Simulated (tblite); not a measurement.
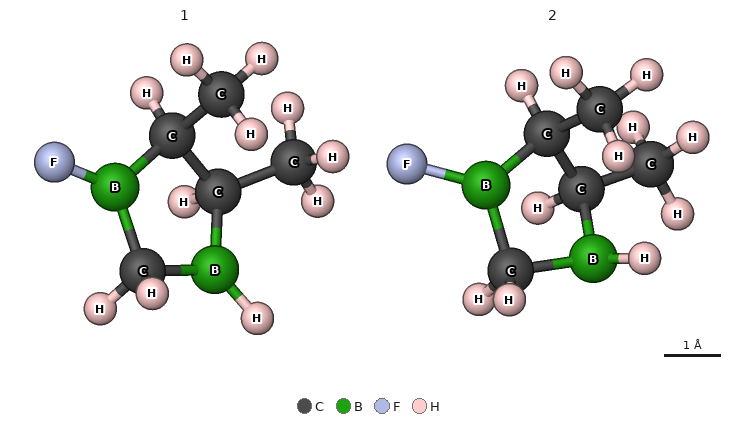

Two geometries of C$_{5}$H$_{11}$B$_{2}$F, drawn at one scale. One is the start of a relaxation, the other its converged end. Style: ball-and-stick. Shown from a free direction.

All numbers below come from tblite 0.8.0, GFN2-xTB geometry optimisation, gas phase. 

Which geometry has the lower energy?

Structure 1 is the relaxed one. Over 80 geometry steps the energy falls by 31.6 kcal/mol. The atom that moves furthest after the best rigid fit is an H atom (1.60 Å). Largest moves by element: H 1.60 Å, F 0.58 Å, C 0.35 Å, B 0.35 Å. Near-neighbour distances that change, for instance: B–F 1.469 → 1.322 Å, C–C 1.506 → 1.556 Å, C–C 1.490 → 1.530 Å, B–H 1.202 → 1.168 Å. Bond angles that change, for instance: H–C–H 113.9° → 103.2°, C–B–C 101.4° → 108.6°, C–B–H 119.0° → 125.8°. Cost: 0.84 s on 1 thread of Arm Neoverse N1 (shared host).
